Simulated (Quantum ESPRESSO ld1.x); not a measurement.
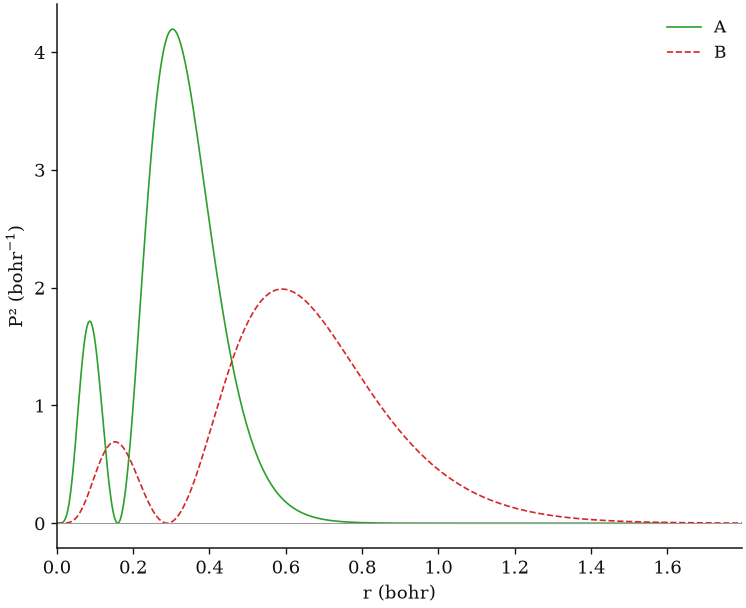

Two nuclei with the same 44 electrons, [Kr] 4d7 5s1 (high spin), were computed: Nd¹⁶⁺; U⁴⁸⁺. Theory: scalar-relativistic Kohn-Sham, LDA (Slater exchange, Perdew-Wang correlation), spin-polarised, spherical densities, point nucleus (computed with Quantum ESPRESSO ld1.x 7.5).

The plot shows P² of the 4d up orbital in both runs (large components where relativistic).

**Assign A and B.**

A is U⁴⁸⁺ (⟨r⟩ = 0.314 bohr, eigenvalue −2738 eV); B is Nd¹⁶⁺ (⟨r⟩ = 0.641 bohr, eigenvalue −453.6 eV). The larger nuclear charge pulls the orbital in.

Cost: of two timed runs behind this, the shorter took 0.74 s of wall time and the longer 0.81 s, on one thread (processor not recorded).
